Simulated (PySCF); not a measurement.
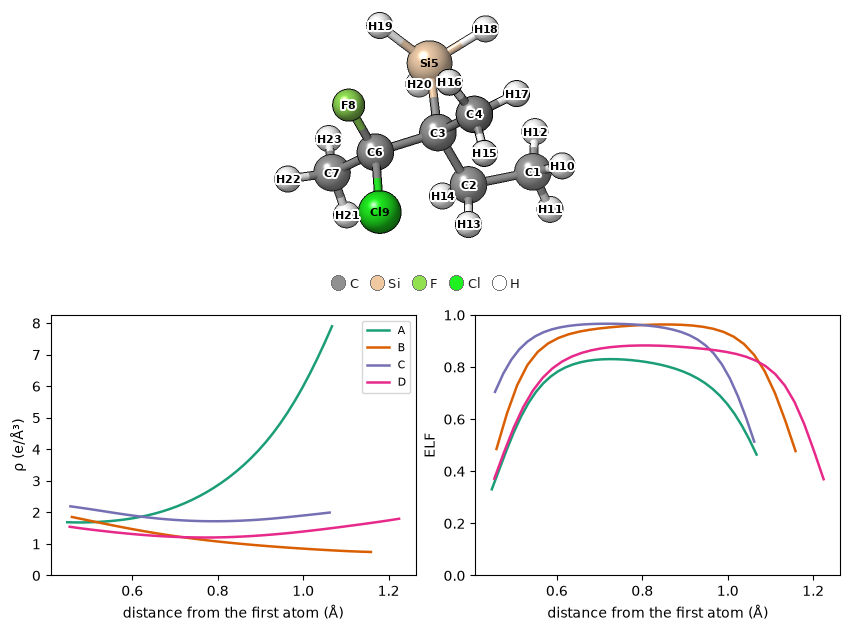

Figure. C6H14ClFSi. Total electron density and electron localisation function along straight lines between neighbouring atoms. The curves leave out the atomic cores. The structure is drawn too.

Geometry: GFN2-xTB.

Theory: PBE0/pcSseg-1, SCF density, gas phase, non-relativistic (PySCF).

Input file:

```
{"job": {"kind": "nmr", "xc": "PBE0", "basis": "pcSseg-1"}, "charge": 0, "multiplicity": 1}
C      2.357357    -0.179266    -0.420871
C      0.938359    -0.734766    -0.414411
C     -0.052593     0.091212     0.420547
C      0.435200     0.213128     1.868807
Si    -0.276448     1.867546    -0.303312
C     -1.412779    -0.606490     0.427485
C     -2.069365    -0.840111    -0.920219
F     -2.288073     0.134239     1.190668
Cl    -1.325624    -2.214452     1.262782
H      2.804875    -0.225280     0.567822
H      2.975772    -0.767127    -1.096116
H      2.366622     0.853834    -0.762079
H      0.964314    -1.757911    -0.028806
H      0.586853    -0.778864    -1.447628
H      0.677159    -0.766101     2.280198
H     -0.337208     0.663325     2.489218
H      1.320786     0.839448     1.928235
H      0.793063     2.715615     0.221884
H     -1.572666     2.418007     0.077686
H     -0.172176     1.790012    -1.764211
H     -1.516029    -1.575682    -1.494221
H     -3.080758    -1.208839    -0.759592
H     -2.121391     0.095505    -1.472325
```

Launched as:

```sh
OMP_NUM_THREADS=1 python probes_run.py task.json out
```

Which curve belongs to which contact (C–C, C–Cl, C–F and C–Si)? The first atom named is at distance zero.

Answer. Curve A: C–F (1.38 Å): ρ is about 2.1 e/Å³ halfway, with its minimum of 1.7 e/Å³ about 0.5 Å from C; the ELF peaks at about 0.85 between the atoms, as expected for a polar covalent bond. Curve B: C–Si (1.93 Å): the density is about 0.88 e/Å³ at the midpoint; the ELF peaks at about 0.95 between the atoms (a shared electron pair). Curve C: C–C (1.52 Å): ρ at the midpoint is about 1.7 e/Å³; the ELF peaks at about 0.95 between the atoms: localised, covalent bonding. Curve D: C–Cl (1.81 Å): the density is about 1.3 e/Å³ at the midpoint; the ELF peaks at about 0.90 between the atoms; a covalent bond.

Run time: the PBE0/pcSseg-1 NMR shielding run behind this (23 atoms in its input) took 2.1 min of wall time on one thread of Arm Neoverse N1, with a peak memory of 1 GiB. The host was shared with other jobs, which can slow a run.
